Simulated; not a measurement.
# Distances in 59SiO₂–29PbO–12Li₂O (mol %) glass

A 59SiO₂–29PbO–12Li₂O (mol %) glass at 4.43 g/cm³. The cell comes from a melt at 5000 K, run with the pair potential of Pedone and co-workers (2006) and cooled to 300 K at 100 K/ps; then Pb took the place of Sr. After that the atoms were relaxed with PBEsol in the fixed cell. g(r) compares the number of pairs at each distance with that of a uniform spread of atoms; distances are smeared by 0.05 Å. Other pairs aren't drawn.

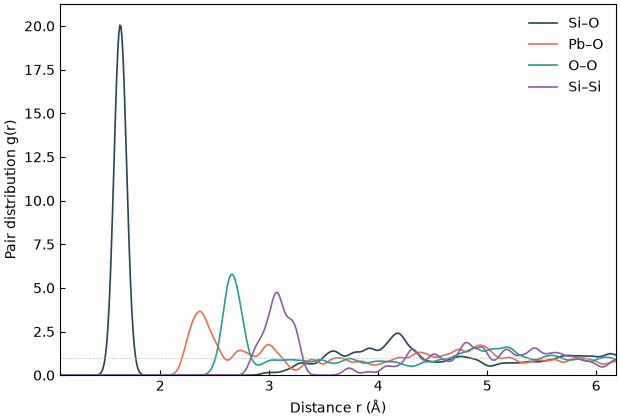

The Si–O bonds average 1.64 Å, with a spread of 0.03 Å, and no Si–O pair lies between 1.72 and 2.95 Å, so neighbours can be counted without a choice of cutoff: every Si atom has four. The first O–O peak is at 2.66 Å, 1.62 times the bond length; in a regular tetrahedron the edge is 1.63 times the distance from the centre to a corner. g(r) of Pb–O peaks at 2.4 Å. The first shell has no sharp end: counted to 3.3 Å, a Pb atom has 6.2 O neighbours on average, and 0.1 Å less or more makes that 6.1 or 6.7. The curves end at 6.2 Å, half the width of the periodic box.

Unless a measurement is named, the values are calculated.

Cost of the run (relaxation of atoms, PBEsol, Li12Si29Pb14O78, 133 atoms, k-mesh 1×1×1, cutoff 420 eV): 7.9 min of wall time on 4 threads of Arm Neoverse V1, shared host.
